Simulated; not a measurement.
# blue phosphorene bilayer: electron bands in an electric field

Blue phosphorene bilayer; a = 3.250 Å in the plane. Computed with PBE (a plane-wave cutoff of 420 eV and 18 × 18 × 1 k-points). The field stands at right angles to the layer. Each panel has its zero at its own valence-band top.

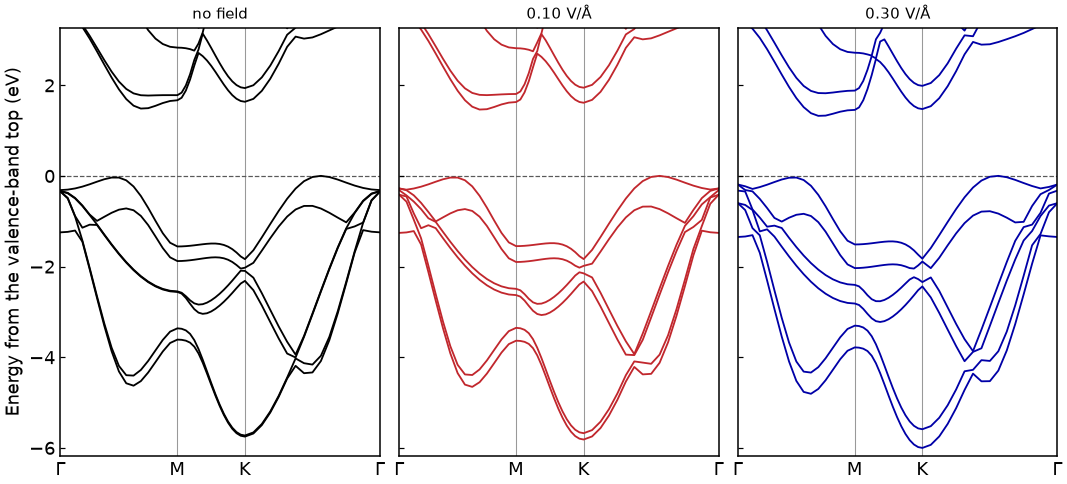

| field | gap on the path (eV) | smallest vertical gap (eV) | valence top | conduction bottom |
| --- | --- | --- | --- | --- |
| no field | 1.48 | 1.78 | between Γ and K (about 44 % of the way from Γ) | between M and Γ (about 31 % of the way from M) |
| 0.10 V/Å | 1.46 | 1.76 | between Γ and K (about 44 % of the way from Γ) | between M and Γ (about 31 % of the way from M) |
| 0.30 V/Å | 1.32 | 1.60 | between Γ and K (about 44 % of the way from Γ) | between M and Γ (about 31 % of the way from M) |

The gap on this path is largest with no field, 1.48 eV, and smallest with 0.30 V/Å, 1.32 eV. Gaps from PBE tend to fall short of measured ones, often by a third or more.

Run times and hardware (PBE-D3(BJ), P, 4 atoms, k-mesh 18×18×1, cutoff 420 eV), all on 2 threads of Arm Neoverse N1, shared host:

| run | runs | wall time |
| --- | --- | --- |
| SCF, bands and DOS | 1 | 18 s |
| SCF and bands | 2 | 18 to 19 s each |
